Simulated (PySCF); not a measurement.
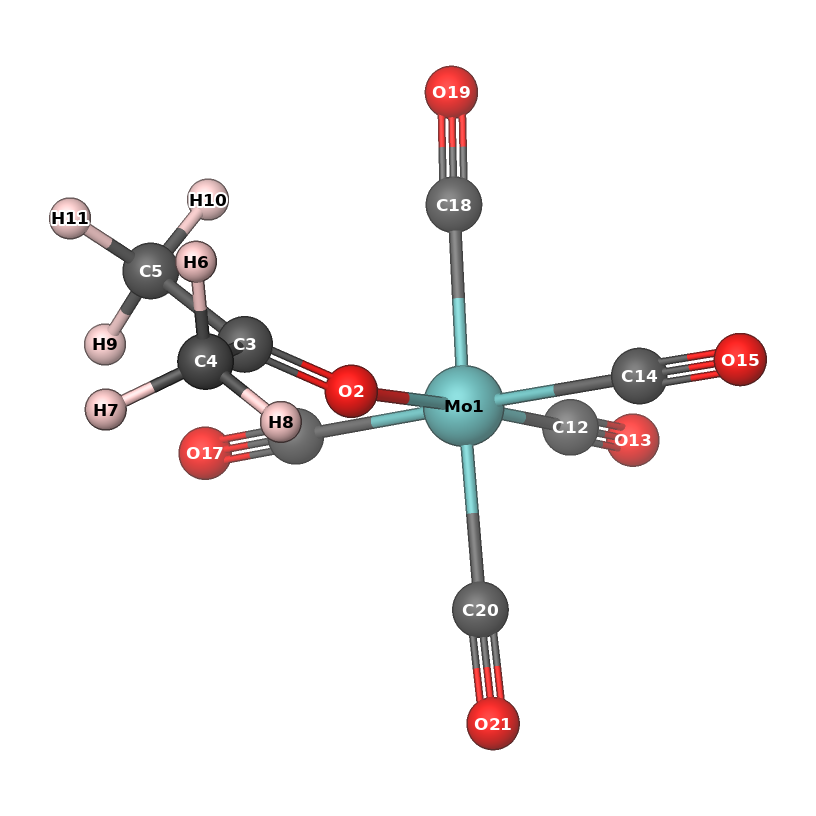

C3 lies behind C4. The molecule seen a little off the C4–C3 bond, C4 in front. Distant atoms are faded towards the background colour. Charge 0, singlet. Computed geometry: PBE0-D3(BJ)/def2-SVP optimisation. No frequency run is at hand to confirm it as a minimum.

### What is the torsion angle H6–C4–C3–O2? The sign is positive where the front bond must turn clockwise to cover the back bond.

119°, anticlinal.

The PBE0-D3(BJ)/def2-SVP geometry optimisation behind this (21 atoms in its input) took 4.8 min (wall time) on 2 threads of Intel Xeon 6975P-C, with a peak memory of 1.8 GiB. The host was shared, so the time is rough.
